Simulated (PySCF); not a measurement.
```xyz
2

B     0.0000    0.0000   -1.6574
Ir    0.0000    0.0000    0.0946
```

Level of theory: PySCF 2.14.0, PBE0/x2c-TZVPPall, spin-free X2C-1e, Gaussian nucleus, at a bond length of 1.752 Å.

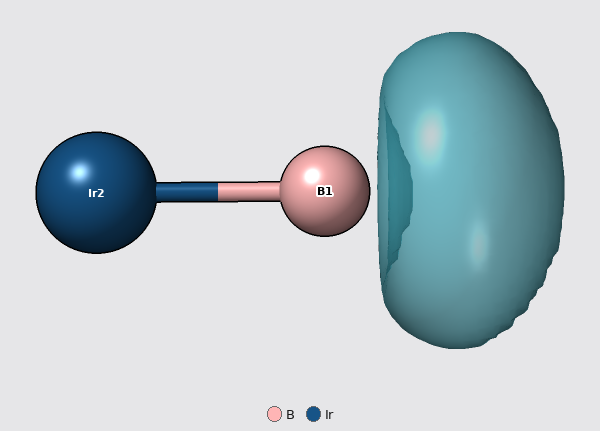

BIr (triplet). Isosurface of the electron localisation function at 0.9 (cyan), seen from one side. Core shells and regions of very low density are left out.

Identify the bonds, lone pairs and shells in this picture.

Answer. At this value the surface marks out one lobe on B, pointing away from the bonds (non-bonding electrons).

Values along some short contacts:
B–Ir (1.75 Å): the ELF peaks at about 0.70 in the valence shell of B, 0.7 Å from its nucleus, and is about 0.50 at the midpoint.
